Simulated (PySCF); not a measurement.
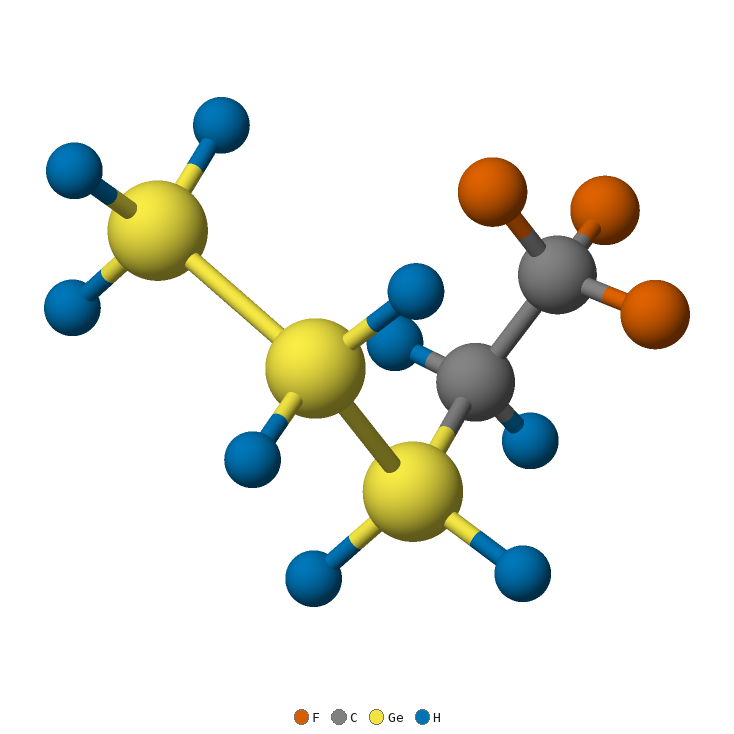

Figure drawn from computed geometries.

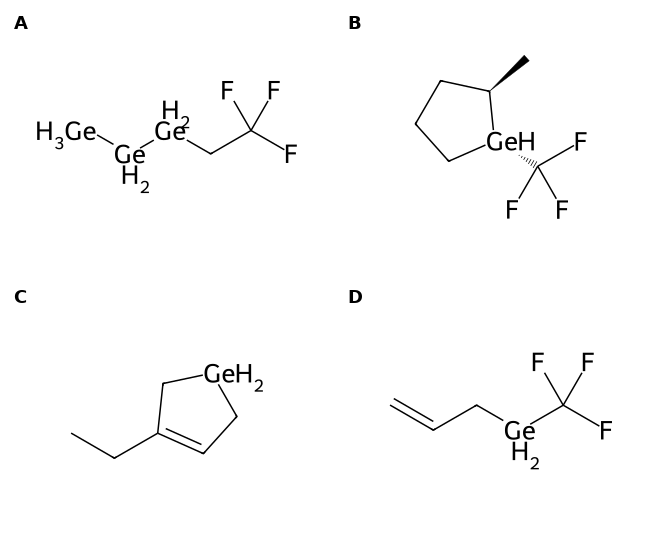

The first picture shows one of the molecules drawn in the second. Which?

A, `FC(F)(F)[CH2][GeH2][GeH2][GeH3]`.

Time and hardware: 4 timed runs behind this (inputs of 15 to 21 atoms) took 2.1 to 5.9 min of wall time each, on one thread of Arm Neoverse V1 or Arm Neoverse V2. The hosts were shared with other jobs, which can slow a run.
